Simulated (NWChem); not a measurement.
# C2HO (ethynyloxy radical): UPW6B95-D3(0)/SBKJC-VDZ (core potential, Cartesian functions, SMD water)

Aim: the vertical doublet–quartet gap of C2HO (ethynyloxy radical) at UPW6B95-D3(0)/SBKJC-VDZ (core potential, Cartesian functions, SMD water), from 2 runs. 

The calculation is run with NWChem 7.3.0.

## (1) The structure to begin with

The species is C2HO (4 atoms), typed as a doublet with charge 0. SMILES: `C#C[O]`. The coordinates come from a PBE0-D4/def2-TZVP relaxation.

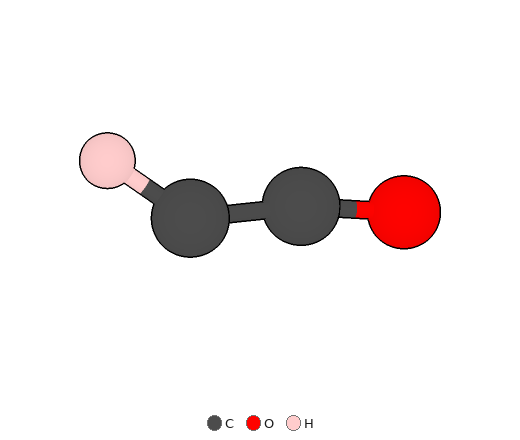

The structure, seen from a chosen angle (carbon dark grey, oxygen red, hydrogen pink).

## (2) Energy and forces at UPW6B95-D3(0)/SBKJC-VDZ (core potential, Cartesian functions, SMD water)

c2ho.nw reads:

```
start c2ho
title "C2HO"
memory total 2200 mb
charge 0

geometry units angstrom noautosym nocenter noautoz
  C     -0.562500     0.217400    -0.417800
  C      0.342300    -0.396600     0.262400
  O      1.068800    -1.106500     0.836800
  H     -0.793100     1.225500    -0.701600
end

basis
  C library "sbkjc vdz ecp"
  O library "sbkjc vdz ecp"
  H library "sbkjc vdz ecp"
end

ecp
  C library "sbkjc ecp"
  O library "sbkjc ecp"
end

cosmo
  do_cosmo_smd true
  solvent water
end

dft
  xc pw6b95
  mult 2
  disp vdw 3
  grid fine
  convergence energy 1e-05
  iterations 150
  print medium
end

task dft gradient
```

Command:

```
nwchem c2ho.nw > c2ho.out
```

What it wrote, shortened:

```text
[...]
         Total DFT energy =      -27.714491670078
[...]
  wavefunction    = open shell
                         DFT ENERGY GRADIENTS
    atom               coordinates                        gradient
                 x          y          z           x          y          z
   1 C      -1.062971   0.410826  -0.789528    0.039972  -0.027160   0.030071
   2 C       0.646853  -0.749465   0.495864    0.018369  -0.028031   0.015820
   3 O       2.019739  -2.090982   1.581323   -0.063464   0.062362  -0.050217
   4 H      -1.498742   2.315859  -1.325832    0.005123  -0.007170   0.004326
[...]
```

Run time: 6 s. Hardware: 1 thread of Intel Xeon 6975P-C (Granite Rapids), shared host; peak memory 0.12 GiB.

## (3) The quartet

sp.nw reads:

```
start sp
memory stack 880 mb heap 220 mb global 1100 mb
charge 0
geometry units angstrom noautosym nocenter noautoz
  C    -0.562500    0.217400   -0.417800
  C     0.342300   -0.396600    0.262400
  O     1.068800   -1.106500    0.836800
  H    -0.793100    1.225500   -0.701600
end
basis
  * library "sbkjc vdz ecp"
end
ecp
  C library "sbkjc ecp"
  O library "sbkjc ecp"
end
cosmo
  do_cosmo_smd true
  solvent water
end
dft
  xc pw6b95
  mult 4
  disp vdw 3
  grid fine
  convergence energy 1e-05
  iterations 150
end
task dft gradient
```

Command:

```
nwchem sp.nw > sp.out
```

What it wrote, shortened:

```text
[...]
         Total DFT energy =      -27.550182065619
[...]
  wavefunction    = open shell
                         DFT ENERGY GRADIENTS
    atom               coordinates                        gradient
                 x          y          z           x          y          z
   1 C      -1.062971   0.410826  -0.789528    0.155069  -0.044511   0.108710
   2 C       0.646853  -0.749465   0.495864   -0.057539  -0.045172  -0.032299
   3 O       2.019739  -2.090982   1.581323   -0.093689   0.116644  -0.077359
   4 H      -1.498742   2.315859  -1.325832   -0.003842  -0.026961   0.000948
[...]
```

It took 6.3 s on 1 thread of Intel Xeon 6975P-C (Granite Rapids), shared host; peak memory 0.12 GiB.

## (4) What came out

At UPW6B95-D3(0)/SBKJC-VDZ (core potential, Cartesian functions, SMD water):

```
                                        quantity         value
                           doublet: total energy  -27.71449 Eh
                          doublet: dipole moment        2.69 D
     doublet: HOMO energy (highest over α and β)      -7.44 eV
      doublet: LUMO energy (lowest over α and β)      -4.45 eV
                      doublet: dispersion energy  -1.15 kJ/mol
             doublet: solvent term in the energy   -2.0 kJ/mol
                                   doublet: ⟨S²⟩         0.759
               doublet: largest force on an atom    5.254 eV/Å
                           quartet: total energy  -27.55018 Eh
                          quartet: dipole moment        2.96 D
     quartet: HOMO energy (highest over α and β)      -2.83 eV
                      quartet: dispersion energy  -1.15 kJ/mol
             quartet: solvent term in the energy    3.4 kJ/mol
                                   quartet: ⟨S²⟩         3.760
               quartet: largest force on an atom   10.004 eV/Å
vertical energy of the quartet above the doublet      4.471 eV
```

In words: At this shape the quartet lies 4.47 eV (431 kJ/mol) above the doublet. The largest force (doublet) is 5.25 eV/Å: the shape isn't a stationary point for this species at this level.
